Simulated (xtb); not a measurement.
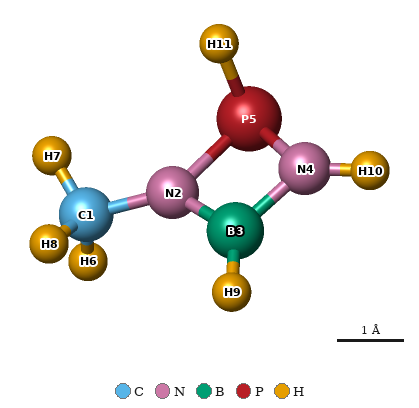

The structure as given in the input (ball-and-stick view, seen at a tilt; atoms are numbered from 1 in the order of the input). Bond lengths as drawn: B–H 1.16 Å, B–N 1.42 to 1.44 Å, C–H 1.09 to 1.10 Å, C–N 1.44 Å, H–N 1.01 Å, H–P 1.43 Å and N–P 1.72 to 1.74 Å.

# Geometry relaxation of CH₆BN₂P (part 1 of 6)

System: CH₆BN₂P, SMILES CN1BNP1.
Method: GFN-FF (xtb 6.7.1 later snapshot).

The geometry comes from this level: GFN2-xTB.

Input (mol.xyz)
```
11

C     -1.27816     1.02794    -0.38315
N     -0.19342     0.15117    -0.02865
B      0.97992    -0.34091    -0.66805
N      1.52605    -1.05082     0.45895
P      0.35254    -0.39812     1.53007
H     -1.01022     2.08380    -0.26442
H     -2.15026     0.82166     0.24127
H     -1.54735     0.85837    -1.42713
H      1.36687    -0.22671    -1.75891
H      2.44885    -1.37644     0.68840
H     -0.49480    -1.54995     1.61162
```

File .CHRG
```
0
```

File .UHF
```
0
```

Machine: 1 thread of Arm Neoverse V2, 24 GiB of memory available, shared host.

Launched with:
```bash
xtb mol.xyz --gff -o vtight | tee xtb.out
```

The program's output
```
* xtb version 6.7.1
   ID    Z sym.   atoms
    1    6 C      1
    2    7 N      2, 4
    3    5 B      3
    4   15 P      5
    5    1 H      6-11

           -------------------------------------------------
          |                Calculation Setup                |
           -------------------------------------------------

          program call               : xtb mol.xyz --gff -o vtight
          coordinate file            : mol.xyz
          omp threads                :                     1

          charge from .CHRG file: 0

          ==================== Thresholds ====================
          CN  :   150.00000
          rep :   500.00000
          disp:  2500.00000
          HB1 :   250.00000
          HB2 :   450.00000

          Pauling EN used:
          Z : 1  EN :  2.20
          Z : 5  EN :  2.04
          Z : 6  EN :  2.55
          Z : 7  EN :  3.04
          Z :15  EN :  2.19
          electric field strengths (au): 0.000

           -------------------------------------------------
          |           Force Field Initialization            |
           -------------------------------------------------

          distances ...
          ----------------------------------------
          generating topology and atomic info file ...
          pair mat ...
          computing topology distances matrix with Floyd-Warshall algo ...
          making topology EEQ charges ...
          #fragments for EEQ constrain: 1
          ----------------------------------------
          generating topology and atomic info file ...
          pair mat ...
          computing topology distances matrix with Floyd-Warshall algo ...
          making topology EEQ charges ...
          #fragments for EEQ constrain: 1
          rings ...
          # BATM   57
          # H in HB   3

  atom   neighbors  erfCN metchar sp-hybrid imet pi  qest     coordinates
    1  C       4    3.51   0.00         3    0    0  -0.021   -2.415372    1.942525   -0.724049
    2  N       3    2.84   0.00         2    0    0  -0.158   -0.365511    0.285670   -0.054141
    3  B       4    3.37   0.04         3    0    0  -0.016    1.851780   -0.644227   -1.262432
    4  N       3    2.85   0.00         2    0    0  -0.220    2.883817   -1.985762    0.867290
    5  P       4    3.40   0.02         3    0    0   0.135    0.666204   -0.752338    2.891413
    6  H       1    0.97   0.00         0    0    0   0.037   -1.909039    3.937811   -0.499681
    7  H       1    0.97   0.00         0    0    0   0.037   -4.063402    1.552712    0.455934
    8  H       1    0.97   0.00         0    0    0   0.037   -2.924068    1.622084   -2.696885
    9  H       1    0.96   0.01         0    0    0   0.052    2.583010   -0.428420   -3.323858
   10  H       1    0.98   0.00         0    0    0   0.108    4.627656   -2.601095    1.300887
   11  H       1    0.97   0.00         0    0    0   0.009   -0.935036   -2.928981    3.045520

          #atoms :   11
          #bonds :   12
          #angl  :   24
          #tors  :   32
          #nmol  :   1
          #optfrag :   1
           -------------------------------------------------
          |                   G F N - F F                   |
          |          A general generic force-field          |
          |                  Version 1.0.3                  |
           -------------------------------------------------
          Number of HB bonds (bound hydrogen)     8
          Number of HB bonds (unbound hydrogen)   1
          Number of XB bonds                      0

 E+G (total)                   0 d,  0 h,  0 min,  0.000 sec
 distance/D3 list               ...        0 min,  0.000 sec (  1.071%)
 non bonded repulsion           ...        0 min,  0.000 sec (  4.944%)
 dCN                            ...        0 min,  0.000 sec (  8.895%)
 EEQ energy and q               ...        0 min,  0.000 sec ( 10.579%)
 D3                             ...        0 min,  0.000 sec ( 10.024%)
 EEQ gradient                   ...        0 min,  0.000 sec (  2.374%)
 bonds                          ...        0 min,  0.000 sec (  7.935%)
 bend and torsion               ...        0 min,  0.000 sec ( 25.066%)
 bonded ATM                     ...        0 min,  0.000 sec (  3.795%)
 HB/XB (incl list setup)        ...        0 min,  0.000 sec ( 18.286%)

         :::::::::::::::::::::::::::::::::::::::::::::::::::::
         ::                     SUMMARY                     ::
         :::::::::::::::::::::::::::::::::::::::::::::::::::::
         :: total energy              -1.583896799760 Eh    ::
         :: gradient norm              0.127964880407 Eh/a0 ::
         ::.................................................::
         :: bond energy               -1.688086167714 Eh    ::
         :: angle energy               0.041244594089 Eh    ::
         :: torsion energy             0.029173171213 Eh    ::
         :: repulsion energy           0.060017358733 Eh    ::
         :: electrostat energy        -0.022104106298 Eh    ::
         :: dispersion energy         -0.005238730623 Eh    ::
         :: HB energy                  0.000000000000 Eh    ::
         :: XB energy                  0.000000000000 Eh    ::
         :: bonded atm energy          0.001097080839 Eh    ::
         :: external energy            0.000000000000 Eh    ::
         :: add. restraining           0.000000000000 Eh    ::
         :: total charge               0.000000000000 e     ::
         :::::::::::::::::::::::::::::::::::::::::::::::::::::

      -----------------------------------------------------------
     |                   =====================                   |
     |                        A N C O P T                        |
     |                   =====================                   |
     |               Approximate Normal Coordinate               |
     |                Rational Function Optimizer                |
      -----------------------------------------------------------

          ...................................................
          :                      SETUP                      :
          :.................................................:
          :   optimization level         verytight          :
          :   max. optcycles                   220          :
          :   ANC micro-cycles                  20          :
          :   degrees of freedom                27          :
          :.................................................:
          :   RF solver                   davidson          :
          :   write xtbopt.log                true          :
          :   linear?                        false          :
          :   energy convergence         0.1000000E-06 Eh   :
          :   grad. convergence          0.2000000E-03 Eh/α :
          :   maximum RF displ.          1.0000000          :
          :   Hlow (freq-cutoff)         0.1000000E-01      :
          :   Hmax (freq-cutoff)         5.0000000          :
          :   S6 in model hess.         20.0000000          :
          ...................................................

generating ANC from exact Hessian ...
Using GFN-FF Lindh-Hessian
 Shifting diagonal of input Hessian by    4.9860519752710471E-003
 Lowest  eigenvalues of input Hessian
    0.000000    0.000000    0.000000    0.000000    0.000000    0.000000
    0.010000    0.024672    0.033944    0.067219    0.092404    0.105739
    0.116853    0.176049    0.217702    0.259077    0.274438    0.338722
 Highest eigenvalues
    1.896534    2.031101    2.722115    3.540536   10.102827   28.986032

........................................................................
.............................. CYCLE    1 ..............................
........................................................................
     iter. time                 ...        0 min,  0.000 sec
 * total energy  :    -1.5838968 Eh     change        0.0000000E+00 Eh
   gradient norm :     0.1279649 Eh/α   predicted     0.0000000E+00 (   0.00%)
   displ. norm   :     0.2585093 α      lambda       -0.2158806E-01
   maximum displ.:     0.1679610 α      in ANC's #6, #7, #14, ...

........................................................................
.............................. CYCLE    2 ..............................
........................................................................
     iter. time                 ...        0 min,  0.000 sec
 * total energy  :    -1.6014271 Eh     change       -0.1753033E-01 Eh
   gradient norm :     0.0829337 Eh/α   predicted    -0.1151538E-01 ( -34.31%)
   displ. norm   :     0.3881776 α      lambda       -0.2319438E-01
   maximum displ.:     0.2404304 α      in ANC's #6, #14, #7, ...

........................................................................
.............................. CYCLE    3 ..............................
........................................................................
     iter. time                 ...        0 min,  0.000 sec
 * total energy  :    -1.6168778 Eh     change       -0.1545065E-01 Eh
   gradient norm :     0.0371123 Eh/α   predicted    -0.1334469E-01 ( -13.63%)
   displ. norm   :     0.2449693 α      lambda       -0.5516232E-02
   maximum displ.:     0.1548474 α      in ANC's #6, #7, #14, ...

........................................................................
.............................. CYCLE    4 ..............................
........................................................................
     iter. time                 ...        0 min,  0.000 sec
 * total energy  :    -1.6204443 Eh     change       -0.3566530E-02 Eh
   gradient norm :     0.0316900 Eh/α   predicted    -0.2923633E-02 ( -18.03%)
   displ. norm   :     0.1565100 α      lambda       -0.1509294E-02
   maximum displ.:     0.0866108 α      in ANC's #6, #2, #3, ...

........................................................................
.............................. CYCLE    5 ..............................
........................................................................
     iter. time                 ...        0 min,  0.000 sec
 * total energy  :    -1.6215546 Eh     change       -0.1110268E-02 Eh
   gradient norm :     0.0311487 Eh/α   predicted    -0.7731314E-03 ( -30.37%)
   displ. norm   :     0.2312820 α      lambda       -0.1574671E-02
   maximum displ.:     0.1481652 α      in ANC's #2, #6, #3, ...

........................................................................
.............................. CYCLE    6 ..............................
........................................................................
     iter. time                 ...        0 min,  0.000 sec
 * total energy  :    -1.6228353 Eh     change       -0.1280713E-02 Eh
   gradient norm :     0.0322600 Eh/α   predicted    -0.8294500E-03 ( -35.24%)
   displ. norm   :     0.5112612 α      lambda       -0.3118073E-02
   maximum displ.:     0.3751577 α      in ANC's #2, #3, #5, ...

........................................................................
.............................. CYCLE    7 ..............................
........................................................................
     iter. time                 ...        0 min,  0.000 sec
 * total energy  :    -1.6247154 Eh     change       -0.1880086E-02 Eh
   gradient norm :     0.0546376 Eh/α   predicted    -0.1966539E-02 (   4.60%)
   displ. norm   :     0.1844366 α      lambda       -0.2441349E-02
   maximum displ.:     0.1232231 α      in ANC's #1, #5, #4, ...

........................................................................
.............................. CYCLE    8 ..............................
........................................................................
     iter. time                 ...        0 min,  0.000 sec
 * total energy  :    -1.6268440 Eh     change       -0.2128584E-02 Eh
   gradient norm :     0.0505598 Eh/α   predicted    -0.1262200E-02 ( -40.70%)
   displ. norm   :     0.4988550 α      lambda       -0.6669002E-02
   maximum displ.:     0.2491326 α      in ANC's #1, #2, #4, ...

........................................................................
.............................. CYCLE    9 ..............................
........................................................................
     iter. time                 ...        0 min,  0.000 sec
 * total energy  :    -1.6318413 Eh     change       -0.4997369E-02 Eh
   gradient norm :     0.0480978 Eh/α   predicted    -0.4164311E-02 ( -16.67%)
   displ. norm   :     0.3491794 α      lambda       -0.5311213E-02
   maximum displ.:     0.1744332 α      in ANC's #4, #7, #1, ...

........................................................................
.............................. CYCLE   10 ..............................
........................................................................
     iter. time                 ...        0 min,  0.000 sec
 * total energy  :    -1.6351488 Eh     change       -0.3307442E-02 Eh
   gradient norm :     0.0442817 Eh/α   predicted    -0.2979377E-02 (  -9.92%)
   displ. norm   :     0.5874024 α      lambda       -0.5706121E-02
   maximum displ.:     0.3373484 α      in ANC's #2, #4, #5, ...

........................................................................
.............................. CYCLE   11 ..............................
........................................................................
     iter. time                 ...        0 min,  0.000 sec
 * total energy  :    -1.6354763 Eh     change       -0.3275484E-03 Eh
   gradient norm :     0.0557571 Eh/α   predicted    -0.3837468E-02 (1071.57%)
   displ. norm   :     0.2462645 α      lambda       -0.7134511E-02
   maximum displ.:     0.1382662 α      in ANC's #2, #5, #8, ...

........................................................................
.............................. CYCLE   12 ..............................
........................................................................
     iter. time                 ...        0 min,  0.000 sec
 * total energy  :    -1.6397163 Eh     change       -0.4239966E-02 Eh
   gradient norm :     0.0352402 Eh/α   predicted    -0.3783599E-02 ( -10.76%)
   displ. norm   :     0.1606341 α      lambda       -0.2034566E-02
   maximum displ.:     0.1199164 α      in ANC's #4, #8, #7, ...

........................................................................
.............................. CYCLE   13 ..............................
........................................................................
     iter. time                 ...        0 min,  0.000 sec
 * total energy  :    -1.6412580 Eh     change       -0.1541738E-02 Eh
   gradient norm :     0.0337173 Eh/α   predicted    -0.1043531E-02 ( -32.31%)
   displ. norm   :     0.2947002 α      lambda       -0.2692925E-02
   maximum displ.:     0.1632344 α      in ANC's #4, #1, #8, ...

........................................................................
.............................. CYCLE   14 ..............................
........................................................................
     iter. time                 ...        0 min,  0.000 sec
 * total energy  :    -1.6427491 Eh     change       -0.1491115E-02 Eh
   gradient norm :     0.0352177 Eh/α   predicted    -0.1463400E-02 (  -1.86%)
   displ. norm   :     0.1901769 α      lambda       -0.1465496E-02
   maximum displ.:     0.1172762 α      in ANC's #1, #4, #7, ...
```

Time and hardware: the xtb run behind this (11 atoms in its input) took 0.03 s of wall time on one thread of Arm Neoverse V2. The machine was shared, so the time is rough.
